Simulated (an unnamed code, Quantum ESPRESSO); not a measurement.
# Band offsets of the BP/GaN(110) superlattice, 5 + 5 layers, a = 4.459 Å, part 4 of 7

Aim: valence and conduction offsets of the BP/GaN(110) superlattice, 5 + 5 layers, a = 4.459 Å from the line-up of mean potentials.

Quantum ESPRESSO 7.5; plane-wave DFT, LDA, GBRV ultrasoft pseudopotentials; cross-check by the unnamed code with PAW datasets.

So far. Step 3 (SCF with pw.x of bulk BP): The run needed 9 iterations to bring the estimated error under 1e-07 Ry. Step 6 (Macroscopic average of bulk BP): In a crystal the running mean should be flat; that of average.x keeps a ripple of 0.27 eV. The line-up therefore uses an exact Fourier window on the same potential.

### Step 8. Bands along a path of bulk GaN

The input, b.bands.in:

```
&control
  prefix = 'b.bands'
  outdir = './out'
  pseudo_dir = './pseudo'
  calculation = 'bands'
/
&system
  ibrav = 0
  nat = 4
  ntyp = 2
  ecutwfc = 40
  ecutrho = 200
  occupations = 'smearing'
  smearing = 'fd'
  degauss = 0.002
  nbnd = 32
/
&electrons
  conv_thr = 1e-07
  mixing_beta = 0.5
  electron_maxstep = 120
/
ATOMIC_SPECIES
  Ga  69.7230  ga_lda_v1.4.uspp.F.UPF
  N   14.0070  n_lda_v1.2.uspp.F.UPF
CELL_PARAMETERS angstrom
  4.45900000000000 0.00000000000000 0.00000000000000
  0.00000000000000 3.15298913731081 0.00000000000000
  0.00000000000000 0.00000000000000 3.15298913731081
ATOMIC_POSITIONS crystal
  Ga  0.000000000000 0.000000000000 0.000000000000
  N   0.250000000000 0.500000000000 0.000000000000
  Ga  0.500000000000 0.500000000000 0.500000000000
  N   0.750000000000 0.000000000000 0.500000000000
K_POINTS crystal_b
6
  0.0000000000 0.0000000000 0.0000000000 20
  1.0000000000 0.0000000000 0.0000000000 1
  0.0000000000 0.0000000000 0.0000000000 20
  0.5000000000 0.0000000000 0.5000000000 1
  0.0000000000 0.0000000000 0.0000000000 20
  0.0000000000 0.5000000000 0.5000000000 1
```

Started as:

```sh
$ cp -r out/b.save out/b.bands.save
$ cp out/b.xml out/b.bands.xml
$ OMP_NUM_THREADS=1 mpirun -n 2 pw.x -nk 2 -in b.bands.in > b.bands.out
```

The program printed:

```text
[banner, memory and clock lines left out]
Program PWSCF v.7.5 starts

          URL

     Atomic positions and unit cell read from directory:
     ./out/b.bands.save/

     Found identity + ( -0.5000 -0.5000 -0.5000) symmetry
     This is a supercell, fractional translations are disabled
     Message from routine setup:
     using ibrav=0 with symmetry is DISCOURAGED, use correct ibrav instead

     G-vector sticks info

     bravais-lattice index     =            0
     lattice parameter (alat)  =       8.4263  a.u.
     unit-cell volume          =     299.1431 (a.u.)^3
     number of atoms/cell      =            4
     number of atomic types    =            2
     number of electrons       =        48.00
     number of Kohn-Sham states=           32
     kinetic-energy cutoff     =      40.0000  Ry
     charge density cutoff     =     200.0000  Ry
     Exchange-correlation= SLA  PZ   NOGX NOGC
                           (   1   1   0   0   0   0   0)

     celldm(1)=   8.426289  celldm(2)=   0.000000  celldm(3)=   0.000000
     celldm(4)=   0.000000  celldm(5)=   0.000000  celldm(6)=   0.000000

     crystal axes: (cart. coord. in units of alat)
               a(1) = (   1.000000   0.000000   0.000000 )
               a(2) = (   0.000000   0.707107   0.000000 )
               a(3) = (   0.000000   0.000000   0.707107 )

     reciprocal axes: (cart. coord. in units 2 pi/alat)
               b(1) = (  1.000000  0.000000  0.000000 )
               b(2) = (  0.000000  1.414214  0.000000 )
               b(3) = (  0.000000  0.000000  1.414214 )

     PseudoPot. # 1 for Ga read from file:
     ./pseudo/ga_lda_v1.4.uspp.F.UPF
     Pseudo is Ultrasoft + core correction, Zval = 19.0
     Generated by new atomic code, or converted to UPF format
     Using radial grid of  871 points,  6 beta functions with:
                l(1) =   0
                l(2) =   0
                l(3) =   1
                l(4) =   1
                l(5) =   2
                l(6) =   2
     Q(r) pseudized with  8 coefficients,  rinner =    1.250   1.250   1.250
                                                       1.250   1.250

     PseudoPot. # 2 for N  read from file:
     ./pseudo/n_lda_v1.2.uspp.F.UPF
     Pseudo is Ultrasoft + core correction, Zval =  5.0
     Generated by new atomic code, or converted to UPF format
     Using radial grid of  729 points,  4 beta functions with:
                l(1) =   0
                l(2) =   0
                l(3) =   1
                l(4) =   1
     Q(r) pseudized with  8 coefficients,  rinner =    0.900   0.900   0.900

     atomic species   valence    mass     pseudopotential
     Ga               19.00    69.72300     Ga( 1.00)
     N                 5.00    14.00700     N ( 1.00)

      8 Sym. Ops. (no inversion) found

   Cartesian axes

     site n.     atom                  positions (alat units)
         1        Ga     tau(   1) = (   0.0000000   0.0000000   0.0000000  )
         2        N      tau(   2) = (   0.2500000   0.3535534   0.0000000  )
         3        Ga     tau(   3) = (   0.5000000   0.3535534   0.3535534  )
         4        N      tau(   4) = (   0.7500000   0.0000000   0.3535534  )

     number of k points=    63  Fermi-Dirac smearing, width (Ry)=  0.0020
                       cart. coord. in units 2pi/alat
        k(    1) = (   0.0000000   0.0000000   0.0000000), wk =   0.0317460
        k(    2) = (   0.0500000   0.0000000   0.0000000), wk =   0.0317460
        k(    3) = (   0.1000000   0.0000000   0.0000000), wk =   0.0317460
        k(    4) = (   0.1500000   0.0000000   0.0000000), wk =   0.0317460
        k(    5) = (   0.2000000   0.0000000   0.0000000), wk =   0.0317460
        k(    6) = (   0.2500000   0.0000000   0.0000000), wk =   0.0317460
        k(    7) = (   0.3000000   0.0000000   0.0000000), wk =   0.0317460
        k(    8) = (   0.3500000   0.0000000   0.0000000), wk =   0.0317460
        k(    9) = (   0.4000000   0.0000000   0.0000000), wk =   0.0317460
        k(   10) = (   0.4500000   0.0000000   0.0000000), wk =   0.0317460
        k(   11) = (   0.5000000   0.0000000   0.0000000), wk =   0.0317460
        k(   12) = (   0.5500000   0.0000000   0.0000000), wk =   0.0317460
        k(   13) = (   0.6000000   0.0000000   0.0000000), wk =   0.0317460
        k(   14) = (   0.6500000   0.0000000   0.0000000), wk =   0.0317460
        k(   15) = (   0.7000000   0.0000000   0.0000000), wk =   0.0317460
        k(   16) = (   0.7500000   0.0000000   0.0000000), wk =   0.0317460
        k(   17) = (   0.8000000   0.0000000   0.0000000), wk =   0.0317460
        k(   18) = (   0.8500000   0.0000000   0.0000000), wk =   0.0317460
        k(   19) = (   0.9000000   0.0000000   0.0000000), wk =   0.0317460
        k(   20) = (   0.9500000   0.0000000   0.0000000), wk =   0.0317460
        k(   21) = (   1.0000000   0.0000000   0.0000000), wk =   0.0317460
        k(   22) = (   0.0000000   0.0000000   0.0000000), wk =   0.0317460
        k(   23) = (   0.0250000   0.0000000   0.0353553), wk =   0.0317460
        k(   24) = (   0.0500000   0.0000000   0.0707107), wk =   0.0317460
        k(   25) = (   0.0750000   0.0000000   0.1060660), wk =   0.0317460
        k(   26) = (   0.1000000   0.0000000   0.1414214), wk =   0.0317460
        k(   27) = (   0.1250000   0.0000000   0.1767767), wk =   0.0317460
        k(   28) = (   0.1500000   0.0000000   0.2121320), wk =   0.0317460
        k(   29) = (   0.1750000   0.0000000   0.2474874), wk =   0.0317460
        k(   30) = (   0.2000000   0.0000000   0.2828427), wk =   0.0317460
        k(   31) = (   0.2250000   0.0000000   0.3181981), wk =   0.0317460
        k(   32) = (   0.2500000   0.0000000   0.3535534), wk =   0.0317460
        k(   33) = (   0.2750000   0.0000000   0.3889087), wk =   0.0317460
        k(   34) = (   0.3000000   0.0000000   0.4242641), wk =   0.0317460
        k(   35) = (   0.3250000   0.0000000   0.4596194), wk =   0.0317460
        k(   36) = (   0.3500000   0.0000000   0.4949747), wk =   0.0317460
        k(   37) = (   0.3750000   0.0000000   0.5303301), wk =   0.0317460
        k(   38) = (   0.4000000   0.0000000   0.5656854), wk =   0.0317460
        k(   39) = (   0.4250000   0.0000000   0.6010408), wk =   0.0317460
        k(   40) = (   0.4500000   0.0000000   0.6363961), wk =   0.0317460
        k(   41) = (   0.4750000   0.0000000   0.6717514), wk =   0.0317460
        k(   42) = (   0.5000000   0.0000000   0.7071068), wk =   0.0317460
        k(   43) = (   0.0000000   0.0000000   0.0000000), wk =   0.0317460
        k(   44) = (   0.0000000   0.0353553   0.0353553), wk =   0.0317460
        k(   45) = (   0.0000000   0.0707107   0.0707107), wk =   0.0317460
[...]
15.7543  15.7992  19.7085  19.7555  21.3775  21.3828  21.3828  21.3989

          k = 0.5000 0.0000 0.7071 (  1256 PWs)   bands (ev):

   -81.3049 -81.3049 -81.3022 -81.3022 -81.3022 -81.3021  -4.0952  -4.0952
    -2.4363  -2.4363  -2.4362  -2.4362  -2.1246  -2.1246  -2.1245  -2.1245
    -0.8161  -0.8161   3.6638   3.6638   9.9835   9.9835   9.9835   9.9835
    15.7560  15.7560  19.7597  19.7597  21.3747  21.3747  21.3747  21.3748

          k = 0.0000 0.0000 0.0000 (  1245 PWs)   bands (ev):

   -81.3048 -81.3030 -81.3030 -81.3017 -81.3017 -81.3017  -5.0887  -3.9123
    -2.5333  -2.5333  -2.5333  -2.4482  -2.1962  -2.1962  -2.1757  -2.1757
    -2.0909  -0.3453   4.6505   8.1560   8.1560  11.0068  11.0068  11.0068
    12.9542  14.2748  17.6537  21.3246  21.3246  21.3246  22.7306  25.1058

          k = 0.0000 0.0354 0.0354 (  1261 PWs)   bands (ev):

   -81.3048 -81.3030 -81.3030 -81.3021 -81.3021 -81.3020  -5.0783  -3.9122
    -2.5315  -2.5315  -2.5315  -2.4466  -2.2001  -2.1960  -2.1767  -2.1753
    -2.0919  -0.3371   4.6586   8.1266   8.1316  10.9074  10.9845  10.9846
    13.0561  14.3337  17.6949  21.2616  21.3467  21.3467  22.7191  25.0218

          k = 0.0000 0.0707 0.0707 (  1267 PWs)   bands (ev):

   -81.3048 -81.3033 -81.3032 -81.3021 -81.3021 -81.3021  -5.0474  -3.9119
    -2.5261  -2.5261  -2.5259  -2.4420  -2.2116  -2.1956  -2.1792  -2.1738
    -2.0951  -0.3133   4.6824   8.0432   8.0610  10.6553  10.9190  10.9190
    13.3148  14.5053  17.8150  21.0824  21.4123  21.4124  22.6850  24.7803

          k = 0.0000 0.1061 0.1061 (  1273 PWs)   bands (ev):

   -81.3049 -81.3036 -81.3033 -81.3022 -81.3021 -81.3021  -4.9970  -3.9114
    -2.5172  -2.5171  -2.5160  -2.4346  -2.2289  -2.1949  -2.1830  -2.1712
    -2.1004  -0.2765   4.7210   7.9187   7.9511  10.3226  10.8133  10.8133
    13.6552  14.7755  18.0043  20.8107  21.5191  21.5191  22.6291  24.4080

          k = 0.0000 0.1414 0.1414 (  1265 PWs)   bands (ev):

   -81.3047 -81.3033 -81.3032 -81.3023 -81.3022 -81.3021  -4.9284  -3.9107
    -2.5049  -2.5048  -2.5010  -2.4249  -2.2500  -2.1937  -2.1875  -2.1678
    -2.1074  -0.2303   4.7727   7.7696   7.8123   9.9525  10.6723  10.6723
    14.0291  15.1247  18.2477  20.4751  21.6635  21.6636  22.5530  23.9399

          k = 0.0000 0.1768 0.1768 (  1271 PWs)   bands (ev):

   -81.3046 -81.3035 -81.3033 -81.3025 -81.3023 -81.3023  -4.8441  -3.9100
    -2.4894  -2.4894  -2.4798  -2.4138  -2.2726  -2.1920  -2.1915  -2.1634
    -2.1161  -0.1795   4.8346   7.6128   7.6570   9.5653  10.5019  10.5019
    14.4084  15.5303  18.5260  20.1020  21.8413  21.8413  22.4598  23.4128

          k = 0.0000 0.2121 0.2121 (  1271 PWs)   bands (ev):

   -81.3045 -81.3036 -81.3033 -81.3026 -81.3024 -81.3023  -4.7471  -3.9092
    -2.4711  -2.4710  -2.4522  -2.4022  -2.2944  -2.1926  -2.1896  -2.1584
    -2.1260  -0.1290   4.9024   7.4636   7.4989   9.1706  10.3087  10.3087
    14.7725  15.9669  18.8164  19.7143  22.0479  22.0479  22.3542  22.8636

          k = 0.0000 0.2475 0.2475 (  1283 PWs)   bands (ev):

   -81.3044 -81.3036 -81.3035 -81.3029 -81.3028 -81.3028  -4.6413  -3.9085
    -2.4502  -2.4502  -2.4197  -2.3912  -2.3135  -2.1861  -2.1855  -2.1528
    -2.1367  -0.0835   4.9700   7.3345   7.3524   8.7726  10.0992  10.0993
    15.1013  16.4031  19.0931  19.3321  22.2444  22.2788  22.2788  22.3323

          k = 0.0000 0.2828 0.2828 (  1287 PWs)   bands (ev):

   -81.3044 -81.3039 -81.3035 -81.3030 -81.3029 -81.3028  -4.5312  -3.9079
    -2.4271  -2.4271  -2.3889  -2.3822  -2.3282  -2.1815  -2.1599  -2.1476
    -2.1466  -0.0474   5.0289   7.2322   7.2353   8.3736   9.8801   9.8801
    15.3722  16.7948  18.9760  19.3266  21.8687  22.1436  22.5295  22.5296

          k = 0.0000 0.3182 0.3182 (  1289 PWs)   bands (ev):

   -81.3044 -81.3041 -81.3034 -81.3032 -81.3029 -81.3029  -4.4221  -3.9076
    -2.4023  -2.4023  -2.3761  -2.3694  -2.3375  -2.1753  -2.1579  -2.1401
    -2.1019  -0.0242   5.0699   7.1526   7.1728   7.9745   9.6572   9.6573
    15.5592  17.0798  18.6671  19.4855  21.5391  22.0702  22.7958  22.7958

          k = 0.0000 0.3536 0.3536 (  1280 PWs)   bands (ev):

   -81.3043 -81.3042 -81.3034 -81.3031 -81.3028 -81.3028  -4.3188  -3.9075
    -2.3763  -2.3763  -2.3739  -2.3642  -2.3406  -2.1686  -2.1661  -2.1335
    -2.0046  -0.0163   5.0847   7.1247   7.1516   7.5761   9.4362   9.4362
    15.6387  17.1865  18.4235  19.5423  21.4173  22.0428  22.5604  23.0731

          k = 0.0000 0.3889 0.3889 (  1284 PWs)   bands (ev):

   -81.3043 -81.3041 -81.3035 -81.3034 -81.3029 -81.3028  -4.2258  -3.9076
    -2.3761  -2.3690  -2.3498  -2.3498  -2.3375  -2.1753  -2.1579  -2.1268
    -1.8703  -0.0242   5.0699   7.1526   7.1729   7.1794   9.2218   9.2218
    15.6031  17.0798  18.2495  19.4855  21.5391  22.0702  22.3002  23.3567

          k = 0.0000 0.4243 0.4243 (  1282 PWs)   bands (ev):

   -81.3044 -81.3039 -81.3037 -81.3035 -81.3029 -81.3029  -4.1456  -3.9079
    -2.3822  -2.3788  -2.3282  -2.3233  -2.3233  -2.1815  -2.1476  -2.1203
    -1.7036  -0.0474   5.0290   6.7863   7.2322   7.2353   9.0185   9.0185
    15.4706  16.7948  18.1290  19.3266  21.8687  22.1437  22.1593  23.6415

          k = 0.0000 0.4596 0.4596 (  1282 PWs)   bands (ev):

   -81.3043 -81.3041 -81.3036 -81.3035 -81.3030 -81.3030  -4.0796  -3.9085
    -2.3912  -2.3911  -2.3135  -2.2977  -2.2977  -2.1861  -2.1367  -2.1142
    -1.5100  -0.0835   4.9700   6.3999   7.3345   7.3523   8.8301   8.8302
    15.2768  16.4031  18.0369  19.0931  22.1243  22.2445  22.3323  23.9216

          k = 0.0000 0.4950 0.4950 (  1282 PWs)   bands (ev):

   -81.3045 -81.3043 -81.3036 -81.3033 -81.3031 -81.3030  -4.0272  -3.9092
    -2.4038  -2.4022  -2.2944  -2.2736  -2.2735  -2.1896  -2.1260  -2.1085
    -1.2971  -0.1290   4.9025   6.0253   7.4636   7.4988   8.6600   8.6601
    15.0582  15.9669  17.9547  18.8164  22.1721  22.3542  22.8636  24.1903

          k = 0.0000 0.5303 0.5303 (  1274 PWs)   bands (ev):

   -81.3046 -81.3043 -81.3035 -81.3033 -81.3029 -81.3029  -3.9870  -3.9100
    -2.4160  -2.4138  -2.2726  -2.2516  -2.2516  -2.1920  -2.1161  -2.1034
    -1.0746  -0.1795   4.8347   5.6700   7.6128   7.6569   8.5112   8.5113
    14.8428  15.5303  17.8765  18.5260  22.2741  22.4598  23.4128  24.4401

          k = 0.0000 0.5657 0.5657 (  1280 PWs)   bands (ev):

   -81.3049 -81.3046 -81.3034 -81.3032 -81.3030 -81.3030  -3.9574  -3.9107
    -2.4269  -2.4249  -2.2500  -2.2326  -2.2326  -2.1937  -2.1074  -2.0990
    -0.8554  -0.2303   4.7728   5.3445   7.7696   7.8122   8.3861   8.3861
    14.6492  15.1247  17.8039  18.2477  22.4017  22.5531  23.9399  24.6622

          k = 0.0000 0.6010 0.6010 (  1292 PWs)   bands (ev):

   -81.3052 -81.3048 -81.3036 -81.3034 -81.3030 -81.3030  -3.9365  -3.9114
    -2.4360  -2.4345  -2.2289  -2.2171  -2.2171  -2.1949  -2.1004  -2.0955
    -0.6549  -0.2765   4.7210   5.0629   7.9187   7.9510   8.2866   8.2866
    14.4897  14.7755  17.7416  18.0043  22.5292  22.6291  24.4079  24.8478

          k = 0.0000 0.6364 0.6364 (  1278 PWs)   bands (ev):

   -81.3048 -81.3048 -81.3033 -81.3032 -81.3030 -81.3030  -3.9227  -3.9119
    -2.4426  -2.4419  -2.2116  -2.2056  -2.2056  -2.1956  -2.0952  -2.0930
    -0.4914  -0.3133   4.6824   4.8421   8.0433   8.0609   8.2144   8.2145
    14.3716  14.5054  17.6938  17.8150  22.6358  22.6850  24.7803  24.9883

          k = 0.0000 0.6718 0.6718 (  1272 PWs)   bands (ev):

   -81.3048 -81.3048 -81.3031 -81.3030 -81.3030 -81.3030  -3.9149  -3.9122
    -2.4468  -2.4466  -2.2001  -2.1985  -2.1985  -2.1960  -2.0920  -2.0914
    -0.3833  -0.3371   4.6586   4.6999   8.1266   8.1316   8.1706   8.1707
    14.2992  14.3337  17.6639  17.6949  22.7061  22.7191  25.0218  25.0759

          k = 0.0000 0.7071 0.7071 (  1272 PWs)   bands (ev):

   -81.3048 -81.3048 -81.3031 -81.3030 -81.3030 -81.3030  -3.9123  -3.9123
    -2.4482  -2.4482  -2.1962  -2.1962  -2.1962  -2.1961  -2.0909  -2.0909
    -0.3453  -0.3453   4.6506   4.6506   8.1560   8.1560   8.1560   8.1560
    14.2748  14.2748  17.6537  17.6537  22.7306  22.7306  25.1057  25.1057

     XML data file, pseudopotentials, collected wavefunctions

```

Read from the output:

- valence top, on the run's zero: 11.01 eV
- conduction bottom, on the run's zero: 12.95 eV
- gap by band count: 1.947 eV

Band numbers count within the set of bands kept for display; the cell holds two formula units, so the X point along 001 folds onto the zone centre. Electronic bands along the path, in eV, zero at the Fermi level, which the smearing puts inside the gap; v1 is the highest filled band, c1 the lowest empty one:

```tsv
point	v4	v3	v2	v1	c1	c2	c3	c4
L	-1.89	-1.89	-1.89	-1.89	3.89	3.89	7.89	7.89
Γ	-3.71	-0.86	-0.86	-0.86	1.09	2.41	5.79	9.46
X	-3.71	-3.71	-3.71	-3.71	2.41	2.41	5.79	5.79
```

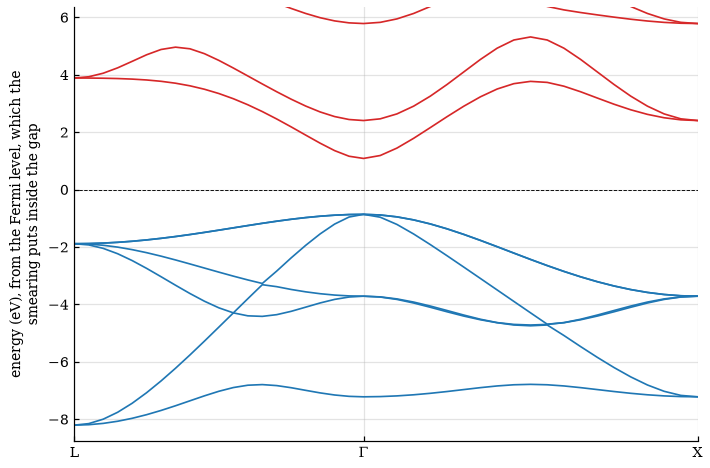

Electronic bands along the path; lines of filled and empty bands in two colours.

### Step 9. Potential by pp.x of bulk GaN

The input, b.pot.in:

```
&inputpp
  prefix = 'b'
  outdir = './out'
  filplot = 'b.pot.dat'
  plot_num = 11
/
```

Started as:

```sh
$ OMP_NUM_THREADS=1 mpirun -n 2 pp.x -in b.pot.in > b.pot.out
```

### Step 10. Macroscopic average of bulk GaN

The input, b.avg.in:

```
1
b.pot.dat
1.0
40
3
5.9582859434
```

Started as:

```sh
$ OMP_NUM_THREADS=1 average.x < b.avg.in > b.avg.out
```

Read from the output:

```
average.x's running mean over the crystal, on the run's own zero                  : 4.948 eV
mean potential by an exact Fourier window over the crystal, on the run's own zero : 4.948 eV
```

In a crystal the running mean should be flat; that of average.x keeps a ripple of 0.25 eV. The line-up therefore uses an exact Fourier window on the same potential.

(Part 4 of 7 ends here.)

[Logs are printed without paths, hosts, clocks, repeated set-up lines and the standing remarks that a program may print on its own settings, such as how far it seeks lower states.]

[Hosts, paths, dates, database ids (printed as entryN), source tags and the programs' standing remarks are cut or masked in the printed files.]

[Maps of the electrostatic potential energy from the unnamed code leave out the sawtooth potential of an applied field or a dipole correction, so their vacuum need not be flat; planar profiles and work functions include it.]
